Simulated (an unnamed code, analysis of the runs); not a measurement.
# Scatterers in a linear Rh chain, part 3 of 5

Which defect blocks the current most, and in which spin?

unnamed code; DFT PBE, plane waves, PAW; relaxation of a chain's period (the session's first sound run).

So far, absolute moment (μB): step 2 (relaxing the period) 0.362; step 3 (channels of the lead, other starting moments, k-mesh 1×1×36) 0.197.

**5. The open system, 14 atoms, defect HH set into the chain**

This step: DFT PBE, plane waves, PAW; transmission of a junction in a chain (unnamed code).

The cell is now read as a scatterer between two semi-infinite leads, named by two sites one period apart. The scattering states in its self-consistent potential are matched to the leads' states at each energy. One point across is taken, as for a wire in vacuum.

input.yaml reads:

```yaml
crystal:
  lattice:
    - [7.5, 0.0, 0.0]
    - [0.0, 7.5, 0.0]
    - [0.0, 0.0, 28.4252922343]
  atoms:
    - { symbol: Rh, position: [0.5, 0.5, 0.0], spin: 0.27 }
    - { symbol: Rh, position: [0.5, 0.5, 0.078948154], spin: 0.27 }
    - { symbol: Rh, position: [0.5, 0.5, 0.157896308], spin: 0.27 }
    - { symbol: Rh, position: [0.5, 0.5, 0.236844462], spin: 0.27 }
    - { symbol: Rh, position: [0.5, 0.5, 0.3137254675], spin: 0.07 }
    - { symbol: Rh, position: [0.5, 0.5, 0.3885060217], spin: 0.13 }
    - { symbol: Rh, position: [0.5, 0.5, 0.4649437542], spin: 0.16 }
    - { symbol: Rh, position: [0.5, 0.5, 0.6125074862], spin: 0.1 }
    - { symbol: Rh, position: [0.5, 0.5, 0.6885569117], spin: 0.08 }
    - { symbol: Rh, position: [0.5, 0.5, 0.763155538], spin: 0.27 }
    - { symbol: Rh, position: [0.5, 0.5, 0.842103692], spin: 0.27 }
    - { symbol: Rh, position: [0.5, 0.5, 0.921051846], spin: 0.27 }
    - { symbol: H, position: [0.5, 0.5, 0.5241789133] }
    - { symbol: H, position: [0.5, 0.5, 0.5530220733] }
magnetization:
  spin_polarized: true
kpoints:
  mp_grid: { grid: [1, 1, 5] }
scf:
  occupations: { method: fermi_dirac, width: 0.05 }
hamiltonian:
  xc: pbe
output:
  transmission:
    e_range: [-2, 2]
    de: 0.035
    kmesh: [1, 1]
    reduced_basis: true
    leads: [[11, 0]]
  dos: { projected: true, e_range: [-4, 3] }
  write_potential: true
  write_density: true
  volumetric_format: npy
  elf: true
```

The run is started by

```bash
> dft run input.yaml --threads 4 --pin off --max-ram 8192MiB --backend cpu --events-out ev --progress --plain --runs-dir out
```

Numbers of over 12 decimals in the logs are rounded to 6 here.

The log of the run:

```text
[...]
Crystal: 14 atoms, lattice volume = 1598.923 Å³
Basis set: ecut = 420 eV, 31295 PW (Γ)
Bands: 126, of which v1, the nominal top of the filled ones, is band 103 counted from 1 (102 counted from 0)
Symmetry: 8 space group operations
[...]
k-points: 3 of 5 (time reversal used)
[...]
Starting moments: Σ|m| = 2.43 μB on 12 of 14 sites
[...]
SCF iter   1: F=—  HF=-76826.286291 eV  |F-HF|=—  |Δ(HF+E_count)|=         —  Δρ=1.98e-2 (↑1.98e-2 ↓1.45e-2)  dr2=6.41e0  dr2_m=5.83e-1  M=4.430 μB ∫|m|=4.521 μB  β_m=0.30  ethr=3.10e-3  ⟨swp⟩=6.0  Hψ=2745  notcnv=0  defer=2
[...]
SCF iter  35: F=-76826.269656 eV  HF=-76826.269656 eV  |F-HF|=2.40e-8  |Δ(HF+E_count)|=  8.29e-10  Δρ=5.42e-7 (↑1.19e-7 ↓5.42e-7)  dr2=2.53e-8  dr2_m=1.12e-9  M=3.007 μB ∫|m|=3.115 μB  ethr=1.34e-11  ⟨swp⟩=9.2  Hψ=2466  notcnv=0
SCF 1 converged in 35 iterations: F = -76826.269656 eV  dr2 = 2.53e-8
[...]
transmission: 72 of 432 steps passed
transmission: 108 of 432 steps passed
[...]
transmission: 432 of 432 steps passed
WARN: The output density's exchange-correlation potential varies sharply where the density is thin. Do not read a vacuum level from v_tot or v_xc, or from such a field of the output density. On a cell that repeats whose density bears no net charge and no dipole along the vacuum's axis use v_es (v_loc + v_h of the components); under efield.dipole_correction with no amplitude use v_es + v_field, which holds any externa [...]
SCF converged after 35 iterations
Magnetization: 3.0068 μB (104.5034 up, 101.4966 down)
Absolute magnetization: 3.0845 μB (∫|ρ↑−ρ↓|, with the PAW one-centre terms)
[...]
Per-site moments (μB) at R_I (Å): [(0.113219, 0.925701), (0.135366, 0.925701), (0.329716, 0.925701), (0.218072, 0.901463), (0.073976, 0.876834), (0.131831, 0.876834), (0.161553, 0.694558), (0.103001, 0.697492), (0.077528, 0.874701), (0.075302, 0.874701), (0.260731, 0.925701), (0.295328, 0.925701), (0.000142659, 0.338199), (0.000315299, 0.338199)]
Free energy (F): -76826.269656 eV
[...]
Internal energy: -76826.006394 eV  (E = F + TS)
E sigma→0 (E₀):  -76826.138025 eV
Entropy (-TS):   -0.263262 eV (-18.804 meV/atom)
Fermi energy:    -2.319056 eV
[...]
--- Band table (eV; the first three rows and the last of 6) ---
  k-point 0 ↑: bands = [... 99 lower, -2.5645, -2.5627, -2.5289, -2.5271, -2.4299, -2.2217, -2.0552, -2.0241, ... 19 higher]
  k-point 1 ↑: bands = [... 99 lower, -2.5629, -2.5609, -2.5296, -2.5278, -2.4191, -2.3545, -2.0480, -2.0480, ... 19 higher]
  k-point 2 ↑: bands = [... 99 lower, -2.5602, -2.5580, -2.5453, -2.5309, -2.5293, -2.3867, -2.0862, -2.0862, ... 19 higher]
  k-point 2 ↓: bands = [... 99 lower, -2.4036, -2.3556, -2.3515, -2.3038, -2.3006, -2.1893, -2.0111, -2.0111, ... 19 higher]
--- Transmission ---
  basis      : 497 plane waves across, 36 finite elements along
  points     : 1, standing for a mesh of 1 x 1
[...]
crystal 0  : Rh1, at the sites [11, 0], period 2.2441 Å, over 15.71 Å; its Hamiltonian steps by up to 82.8 meV: too much for a lead, lay more layers or, if its atoms are ordered, name the step of that order
[...]
filled         : 64.6 meV over the level at which it is neutral
    channels       : 4.000000e0 up, 4.000000e0 down
[...]
junction   : crystal 0 to crystal 0, 0.42 to 26.61 Å
    transmission   : 8.334492e-1 up, 8.515095e-1 down
    error estimate : 1.857945e-4 up, 2.450525e-4 down from the reduction of the transverse basis, at the most 3.273802e-3 at 1.325000 eV
    conductance    : 1.1645e14 S/m² at 300 K (1.1660e14 on every other energy)
    error estimate : 0.1 % from the energy spacing and 0.0 % from band edges of the leads and from resonances (wavevectors taken as independent; lower de), 0.0 % from the reduction of the transverse basis, 4.5 % from the steps of its leads' Hamiltonians or their offsets (lay more layers), 0.4 % from the distance to neutral
    resistance     : 6.8607e-3 Ω µm² beyond half of each lead's own
```

Run time: 2.1 min. Hardware: 4 threads of Intel Xeon Platinum 8375C at 2.90GHz (Ice Lake), shared host; peak memory 4.1 GiB.

Numbers from this step:

```yaml
energy_at_zero_smearing: -76826.1380 eV
total_moment: 3.007 μB
absolute_moment: 3.084 μB
transmission_at_the_energy_nearest_the_fermi_level_spin_up: 0.8334
transmission_at_the_energy_nearest_the_fermi_level_spin_down: 0.8515
channels_at_the_energy_nearest_the_fermi_level_spin_down: 4
step_of_the_lead_s_hamiltonian: 82.8 meV
conductance_of_the_junction: 0.8454 G₀
```

The transmission by energy, zero at the Fermi level:

```csv
energy (eV),spin up,spin down
-2.000,0.695,0.696
-1.790,0.702,0.734
-1.615,0.706,0.762
-1.405,0.719,0.792
-1.195,0.791,0.837
-1.090,1.00,0.901
-0.985,0.734,0.776
-0.810,0.723,0.629
-0.600,0.738,0.673
-0.390,0.781,0.721
-0.215,0.885,0.782
-0.005,0.833,0.852
0.205,0.850,0.934
0.415,0.863,0.996
0.520,0.873,1.00
0.590,0.883,0.998
0.800,0.949,0.929
0.975,1.12,0.880
1.010,1.09,0.882
1.185,0.901,0.537
1.325,0.665,1.77
1.395,0.688,0.621
1.605,0.758,0.727
1.815,0.823,0.798
```

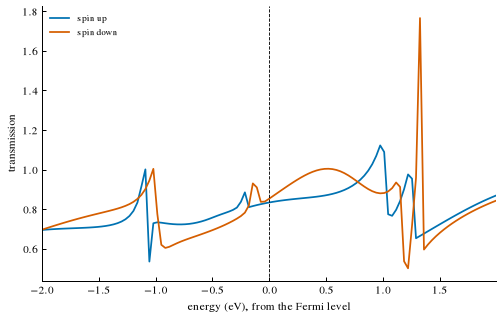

Transmission, plotted against energy.

Open channels of the lead against energy, zero at the Fermi level:

```csv
energy (eV),spin up,spin down
-2.0000,3,3
-1.7550,3,3
-1.5100,3,3
-1.2650,5,5
-0.9850,6,6
-0.7400,6,6
-0.4950,6,6
-0.2500,6,6
-0.0050,4,4
0.2400,4,4
0.4850,4,4
0.7650,4,4
1.0100,4,4
1.2550,3,3
1.5000,1,1
1.7450,1,1
```

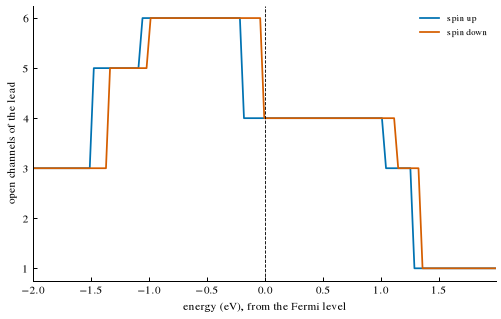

Open channels of the lead, plotted against energy.

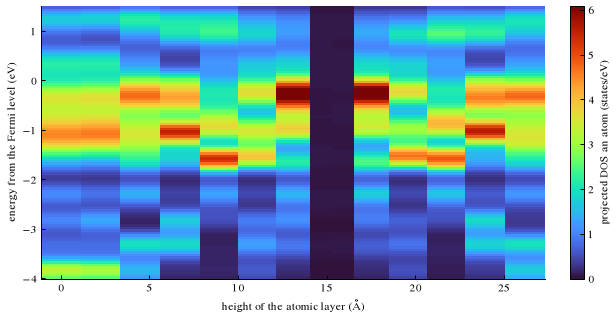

Projected DOS an atom over height of the atomic layer and energy from the Fermi level. Layers: Rh Rh Rh Rh Rh Rh Rh H H Rh Rh Rh Rh Rh (hydrogen named only where alone); broadened by a Gaussian of 0.15 eV, since few k-points sample the long cell.

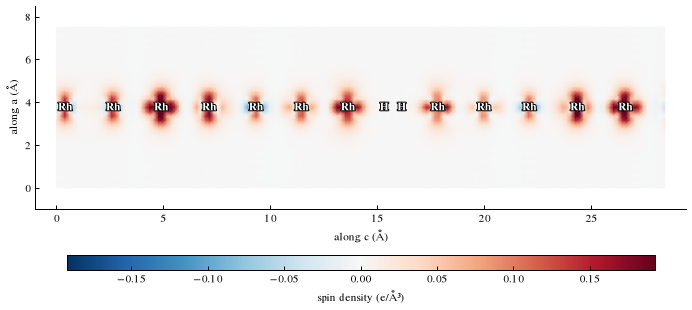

Spin density in the ca plane at fractional y = 0.500, with atoms of Rh and H within 0.2 Å of it.

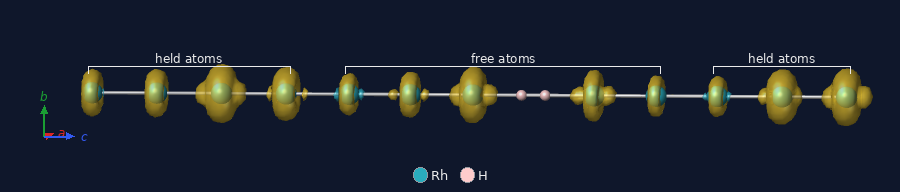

Surfaces of spin density = ±0.043 e/Å³, which hold about 50 % of the integral of its size. The two colours are the two signs.

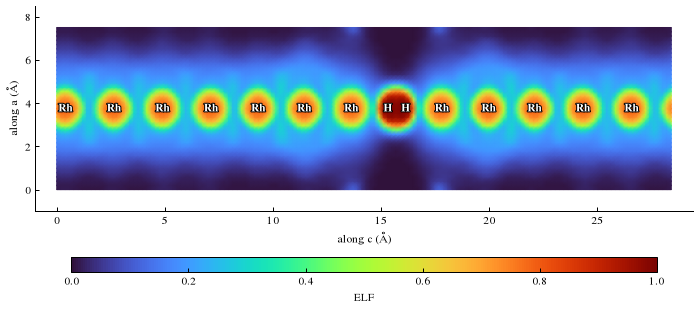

ELF in the ca plane at fractional y = 0.500, with atoms of Rh and H within 0.2 Å of it. It is the smooth field of the valence electrons, not physical close to the nuclei.

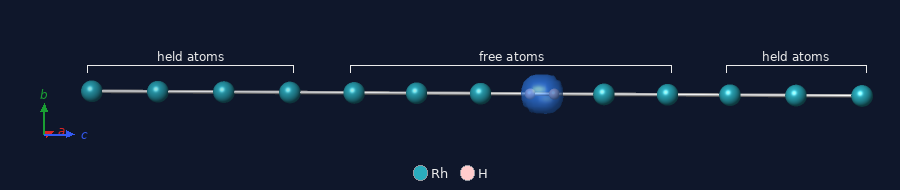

Surface of ELF = 0.85.

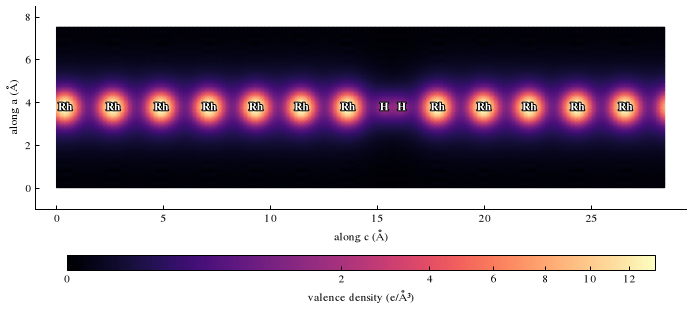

Valence density in the ca plane at fractional y = 0.500, with atoms of Rh and H within 0.2 Å of it. It is the smooth field of the valence electrons, not physical close to the nuclei. The colour scale is stretched toward low values.

By hand: the program gives 1.1645 × 10^14 S/m² over the cell's cross-section of 56.25 Å² = 5.625 × 10^-19 m², so one cell conducts 6.550 × 10^-5 S. Divided by G0 = 2e²/h = 7.748 × 10^-5 S this is 0.845 G0, a resistance of 15.3 kΩ.

The conductance is 0.845 G₀, with 4 spin-up and 4 spin-down channels open in the lead. The lead's Hamiltonian steps by 82.8 meV, which the program calls too much for a lead.

**6. Conductance and thermopower from T(E), 14 atoms**

This step: Landauer integrals over the computed T(E), interpolated linearly between its energies (analysis of the runs above).

Conductance and thermopower are moments of T(E) over the thermal window; sliding the window along E stands for a gate that leaves T(E) rigid.

Numbers from this step:

```yaml
conductance_at_300_k_interpolated_from_t_e: 0.8457 G₀
thermopower_at_300_k: -1.355 μV/K
lorenz_number_over_l0: 1.009
spin_polarisation_of_the_transmission: -1.158 %
```

T(E) held rigid; rough near sharp steps of T(E). Table of conductance at 300 K by shift of the leads' level:

```csv
shift of the leads' level (eV),conductance at 300 K (G₀)
-1.50,0.745
-1.25,0.792
-1.00,0.776
-0.75,0.683
-0.50,0.726
-0.25,0.803
0.00,0.846
0.25,0.901
0.50,0.937
0.75,0.939
1.00,0.947
1.25,0.818
1.50,0.703
```

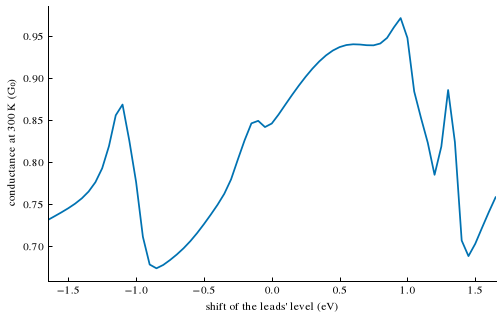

Conductance at 300 K, plotted against shift of the leads' level.

T(E) held rigid; rough near sharp steps of T(E). Thermopower at 300 K against shift of the leads' level:

```csv
shift of the leads' level (eV),thermopower at 300 K (μV/K)
-1.50,-1.01
-1.25,-3.90
-1.00,10.9
-0.75,-1.32
-0.50,-2.20
-0.25,-4.35
0.00,-1.35
0.25,-1.63
0.50,-0.513
0.75,-0.159
1.00,7.10
1.25,-9.08
1.50,-3.36
```

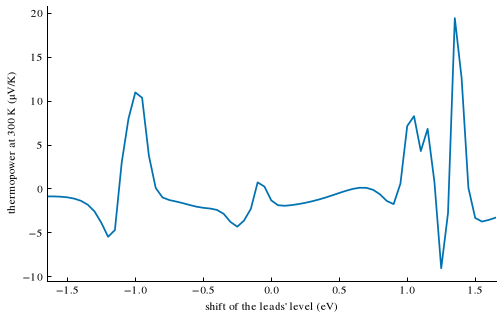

Thermopower at 300 K against shift of the leads' level.

The two levels move by half the bias each and T(E) is held rigid. Table of current from the zero-bias T(E) by bias:

```csv
bias (V),current from the zero-bias T(E) (μA)
0.000,0
0.100,6.56
0.200,13.2
0.300,19.8
0.400,26.5
0.500,33.1
0.600,39.7
0.700,46.3
0.800,52.8
0.900,59.2
1.000,65.7
1.100,72.1
1.200,78.5
1.300,84.9
1.400,91.2
1.500,97.5
1.600,104
1.700,110
1.800,116
1.900,123
2.000,129
```

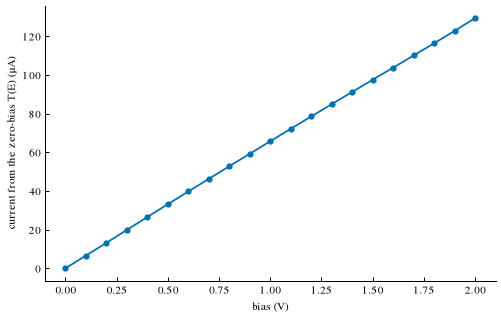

Current from the zero-bias T(E), plotted against bias.

By hand, Mott's formula: S = −(π²k²T/3e) d ln T/dE, and π²k²T/3e = 7.33 μV/K × eV at 300 K. The computed T is 1.66 at -0.075 eV and 1.72 at +0.065 eV (both spins added), so d ln T/dE ≈ 0.242 per eV and S ≈ -1.77 μV/K, against -1.35 from the integrals.

The thermopower is -1.35 μV/K. The Lorenz ratio is 1.01, where the Wiedemann-Franz law gives 1. Moving the level by up to 0.1 eV either way gives -2.0 to 0.70 μV/K.

[end of part 3 of 5]

[Logs are printed without paths, hosts, clocks, repeated set-up lines and the standing remarks that a program may print on its own settings, such as how far it seeks lower states.]

[Hosts, paths, dates, database ids (printed as entryN), source tags and the programs' standing remarks are cut or masked in the printed files.]
